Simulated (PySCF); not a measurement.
Geometry relaxation, with input and output: C4H6OSi

System: C4H6OSi, SMILES [SiH3]c1ccco1.
Method: PBE0-D3(BJ)/def2-SVP geometry optimisation, gas phase (PySCF 2.14.0).

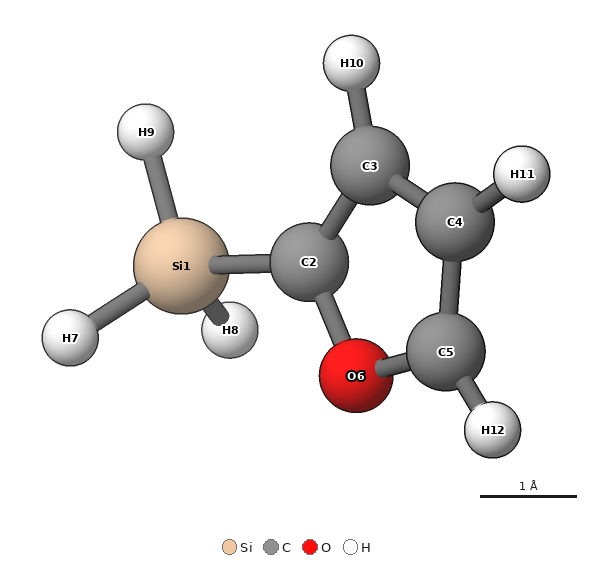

Fig. 1: The structure as given in the input (ball-and-stick view, seen at a tilt; atoms are numbered from 1 in the order of the input). Bond lengths as drawn: C–C 1.36 to 1.37 Å, C–H 1.05 to 1.11 Å, C–O 1.34 to 1.35 Å, C–Si 1.90 Å and H–Si 1.44 to 1.48 Å.

The input:
```
{"job": {"xc": "PBE0", "basis": "def2-SVP", "d3": "d3bj", "grid": 1, "shake": 0.01, "kind": "geom"}, "charge": 0, "multiplicity": 1}
Si     2.160330     0.048370    -0.202080
C      0.270630     0.003420    -0.048000
C     -0.600050     0.039200     1.014230
C     -1.856670    -0.042560     0.498860
C     -1.745700    -0.131570    -0.859350
O     -0.451820    -0.089300    -1.190310
H      2.523960     1.236330    -1.011280
H      2.628380    -1.142960    -0.865070
H      2.685610     0.187950     1.165080
H     -0.302510     0.116310     2.064020
H     -2.818370    -0.049970     1.060480
H     -2.454110    -0.203490    -1.635600
```

The first line tells a small driver script what to run in PySCF; the rest is the geometry in Å.

Machine: 1 CPU thread, shared host.

Launched with:
```bash
OMP_NUM_THREADS=1 python <driver script> task.json out
```

Log:
```
step   0  E = -520.07380576  max force = 0.074585
step   1  E = -520.08035669  max force = 0.012222
step   2  E = -520.08059952  max force = 0.006041
step   3  E = -520.08042892  max force = 0.007856
step   4  E = -520.08069183  max force = 0.002209
step   5  E = -520.08070854  max force = 0.001626
step   6  E = -520.08071662  max force = 0.000274
optimisation converged
```

Trajectory as extended XYZ (Å, eV, eV/Å), 7 frames, from step=0 to step=6:
```
12
Properties=species:S:1:pos:R:3:forces:R:3 step=0 energy=-14151.92909
Si    2.1603    0.0484   -0.2021   -1.3394   0.8163   0.2086
C     0.2706    0.0034   -0.0480    0.9691   0.0309  -0.0591
C    -0.6000    0.0392    1.0142    2.6926   0.1641   1.2249
C    -1.8567   -0.0426    0.4989   -3.8353  -0.2285  -0.2662
C    -1.7457   -0.1316   -0.8593    0.7541   0.2215   1.0744
O    -0.4518   -0.0893   -1.1903    0.1478  -0.1535  -0.3585
H     2.5240    1.2363   -1.0113    0.1840   0.1439  -0.1119
H     2.6284   -1.1430   -0.8651    0.4319  -0.8515  -0.3959
H     2.6856    0.1880    1.1651    0.2219  -0.0412   0.3342
H    -0.3025    0.1163    2.0640   -0.0911  -0.0177  -0.1736
H    -2.8184   -0.0500    1.0605    0.7166   0.0171  -0.4138
H    -2.4541   -0.2035   -1.6356   -0.8522  -0.1012  -1.0632
12
Properties=species:S:1:pos:R:3:forces:R:3 step=1 energy=-14152.10735
Si    2.0951    0.2490   -0.0839    0.0022  -0.2063  -0.0323
C     0.2348    0.1468    0.0734    0.0752   0.0615  -0.1529
C    -0.6122    0.2030    1.1465   -0.5686  -0.0534  -0.1202
C    -1.9536    0.1161    0.6250    0.6285   0.1239   0.3996
C    -1.8063    0.0186   -0.7210   -0.2034  -0.0478  -0.4575
O    -0.5087    0.0325   -1.0677    0.0345   0.0088   0.0756
H     2.5191    1.4382   -0.8802   -0.0334   0.0293  -0.0019
H     2.6369   -0.9779   -0.7554   -0.0344   0.0930   0.0438
H     2.6555    0.3424    1.2957   -0.0220   0.0176   0.0109
H    -0.3327    0.2939    2.1922    0.0778   0.0184   0.0626
H    -2.8761    0.1512    1.1949   -0.1174  -0.0499  -0.0086
H    -2.5229   -0.0616   -1.5443    0.1611   0.0050   0.1808
12
Properties=species:S:1:pos:R:3:forces:R:3 step=2 energy=-14152.11396
Si    2.0894    0.2419   -0.0824    0.0242  -0.0480  -0.0247
C     0.2326    0.1537    0.0660    0.1169   0.0660  -0.1159
C    -0.6076    0.2125    1.1466   -0.3107  -0.0746  -0.1992
C    -1.9384    0.1212    0.6248    0.0187   0.0519   0.2551
C    -1.8080    0.0197   -0.7276    0.0623   0.0095   0.0469
O    -0.5107    0.0406   -1.0740    0.0808  -0.0324   0.0685
H     2.5106    1.4371   -0.8726    0.0014   0.0095   0.0011
H     2.6317   -0.9786   -0.7529    0.0021   0.0119   0.0053
H     2.6371    0.3356    1.3025   -0.0083   0.0084   0.0045
H    -0.3174    0.3025    2.1920    0.0228   0.0094  -0.0296
H    -2.8655    0.1382    1.1938   -0.0268  -0.0183  -0.0346
H    -2.5248   -0.0722   -1.5410    0.0165   0.0067   0.0225
12
Properties=species:S:1:pos:R:3:forces:R:3 step=3 energy=-14152.10931
Si    2.0914    0.2349   -0.0851    0.0144   0.1304   0.0600
C     0.2372    0.1613    0.0582   -0.0889   0.0054   0.0737
C    -0.6164    0.2178    1.1322    0.3153   0.0170   0.4039
C    -1.9448    0.1278    0.6369    0.0159  -0.0609  -0.3812
C    -1.8003    0.0223   -0.7193   -0.0475  -0.0048   0.0806
O    -0.5053    0.0430   -1.0768   -0.2205  -0.0177   0.0945
H     2.5088    1.4365   -0.8701    0.0252  -0.0180   0.0024
H     2.6359   -0.9789   -0.7528    0.0278  -0.0738  -0.0375
H     2.6254    0.3325    1.3050    0.0161  -0.0036  -0.0066
H    -0.3117    0.3083    2.1753   -0.0101   0.0077  -0.0484
H    -2.8795    0.1262    1.1992    0.1161   0.0243  -0.0654
H    -2.5117   -0.0794   -1.5274   -0.1638  -0.0060  -0.1761
12
Properties=species:S:1:pos:R:3:forces:R:3 step=4 energy=-14152.11647
Si    2.0921    0.2372   -0.0841   -0.0018   0.0675   0.0221
C     0.2356    0.1614    0.0620   -0.0661   0.0024  -0.0169
C    -0.6129    0.2175    1.1390    0.0837  -0.0081   0.1136
C    -1.9411    0.1265    0.6313   -0.0478  -0.0351  -0.0787
C    -1.8067    0.0211   -0.7229    0.0608  -0.0043   0.0719
O    -0.5102    0.0421   -1.0731   -0.0331  -0.0113  -0.0179
H     2.5132    1.4365   -0.8699    0.0138  -0.0112   0.0012
H     2.6353   -0.9798   -0.7531    0.0110  -0.0342  -0.0152
H     2.6305    0.3339    1.3044    0.0059  -0.0031  -0.0030
H    -0.3119    0.3086    2.1816   -0.0088   0.0095  -0.0153
H    -2.8732    0.1267    1.1934    0.0274   0.0211  -0.0097
H    -2.5218   -0.0796   -1.5335   -0.0450   0.0068  -0.0521
12
Properties=species:S:1:pos:R:3:forces:R:3 step=5 energy=-14152.11692
Si    2.0908    0.2409   -0.0833   -0.0040  -0.0045  -0.0058
C     0.2326    0.1585    0.0594    0.0674   0.0040   0.0084
C    -0.6105    0.2136    1.1409   -0.0305  -0.0029  -0.0663
C    -1.9403    0.1228    0.6305    0.0198  -0.0053   0.0145
C    -1.8069    0.0175   -0.7227   -0.0577  -0.0082  -0.0408
O    -0.5122    0.0371   -1.0765    0.0029   0.0110   0.0836
H     2.5169    1.4376   -0.8694    0.0031  -0.0005  -0.0015
H     2.6356   -0.9790   -0.7509    0.0018   0.0012   0.0017
H     2.6286    0.3371    1.3053   -0.0012   0.0007   0.0006
H    -0.3099    0.3093    2.1827    0.0054   0.0035  -0.0033
H    -2.8708    0.1326    1.1935   -0.0083   0.0011  -0.0031
H    -2.5251   -0.0759   -1.5343    0.0015  -0.0001   0.0121
12
Properties=species:S:1:pos:R:3:forces:R:3 step=6 energy=-14152.11714
Si    2.0920    0.2414   -0.0837   -0.0028  -0.0066  -0.0002
C     0.2340    0.1596    0.0614   -0.0084   0.0055  -0.0128
C    -0.6118    0.2144    1.1405   -0.0134  -0.0009   0.0032
C    -1.9413    0.1212    0.6304    0.0058   0.0031   0.0140
C    -1.8081    0.0161   -0.7228    0.0101   0.0003  -0.0008
O    -0.5122    0.0376   -1.0733    0.0064  -0.0028  -0.0141
H     2.5191    1.4373   -0.8706   -0.0008  -0.0005  -0.0012
H     2.6358   -0.9792   -0.7514   -0.0017   0.0031   0.0028
H     2.6312    0.3374    1.3044   -0.0009   0.0012   0.0004
H    -0.3119    0.3119    2.1822    0.0004   0.0007   0.0026
H    -2.8722    0.1312    1.1930   -0.0012  -0.0004   0.0009
H    -2.5257   -0.0769   -1.5349    0.0066  -0.0027   0.0052
```

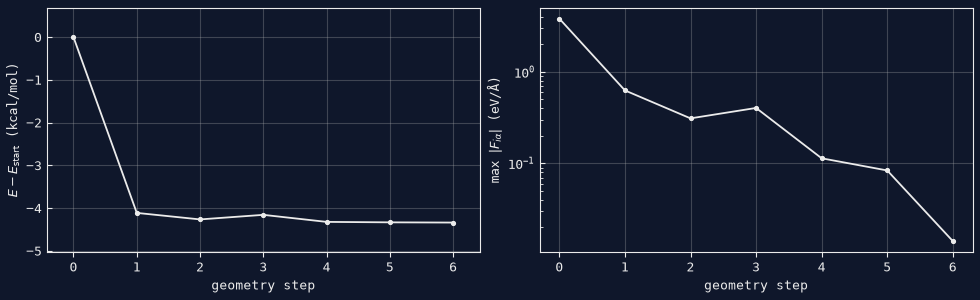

Fig. 2: Progress of the relaxation, step by step (steps are counted from 0).

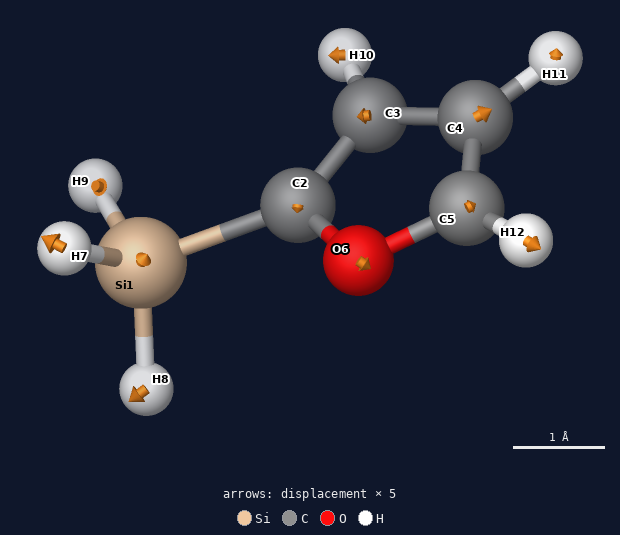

Fig. 3: The starting structure with the displacements as orange arrows, magnified 5 times (ball-and-stick view, seen at a tilt). The two geometries are laid on each other by the best rigid fit. Over 6 geometry steps the energy falls by 4.34 kcal/mol. The largest force component goes from 3.8 to 0.014 eV/Å. H7 moves most after the best rigid fit: 0.060 Å. Largest moves by element: H 0.060 Å, C 0.043 Å, O 0.034 Å, Si 0.033 Å. Among the contacts that change: C3–C4 1.361 → 1.427 Å, Si1–H8 1.441 → 1.494 Å, C5–H12 1.053 → 1.088 Å, Si1–C2 1.897 → 1.865 Å. Among the angles that change: H8–Si1–H9 112.9° → 109.7°, C2–Si1–H7 107.9° → 111.1°, C3–C4–C5 107.8° → 105.6°. (Atoms are counted from 1 in the order of the input.)

Summary:

| quantity | value |
| --- | --- |
| outcome | converged |
| total energy | −520.080717 hartree |
| dipole moment | 1.01 D |
| point group | C1 |
| wall time | 30 s |
| peak memory | 0.51 GiB |

Hardware: one thread of Arm Neoverse V2. The machine was shared with other jobs.
